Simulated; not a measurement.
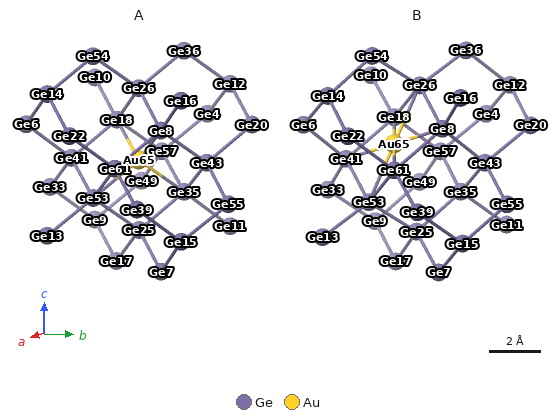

Two geometries of a defect cell of composition Ge$_{64}$Au (cell charge +1), drawn at one scale. One is the start of a relaxation, the other its converged end. The picture is a ball-and-stick view of the atoms within 5.8 Å of the atom that moves most (axes of the cell of the calculation (origin shifted)), seen slightly off an axis.

These are results of DFT, PBEsol, PAW, plane waves, not measurements. Settings: plane-wave cutoff 420 eV; k-point mesh 1 × 1 × 1; mesh shifted by (0.25, 0.25, 0.25); no spin polarisation; atoms relaxed in a fixed cell; force threshold 0.03 eV/Å; at most 80 steps.

Question: Which of the two is the end point?

Answer: Structure B is the relaxed one. The atoms of the start lie slightly off their symmetric places, so part of the fall in energy undoes that. Au65 moves most: 1.23 Å along [1 −1 1]. Largest moves by element: Au 1.23 Å, Ge 0.22 Å. The cell stays as it was. Some distances before and after: Ge35–Au65 2.418 → 3.603 Å, Ge26–Au65 2.876 → 2.536 Å, Ge41–Au65 2.824 → 2.565 Å, Ge53–Ge61 2.428 → 2.685 Å. Bonds break, among them: Ge35–Au65 (2.42 → 3.60 Å). Among the angles between lasting bonds that change: Ge10–Ge18–Au65 179.1° → 147.9°, Ge13–Ge53–Au65 177.9° → 147.7°, Ge25–Ge53–Au65 69.1° → 96.0°. After 12 geometry steps the energy has fallen by 1.386 eV per cell of the calculation. Largest force component: 1.9 eV/Å at the start, 0.017 eV/Å at the end. Cost: 13 s on 1 × NVIDIA GB200 with 8 threads of Arm Neoverse-V2, peak memory 2.1 GiB.

Limits of the set-up: the cell is charged, on a uniform background, and energies carry no finite-size correction.
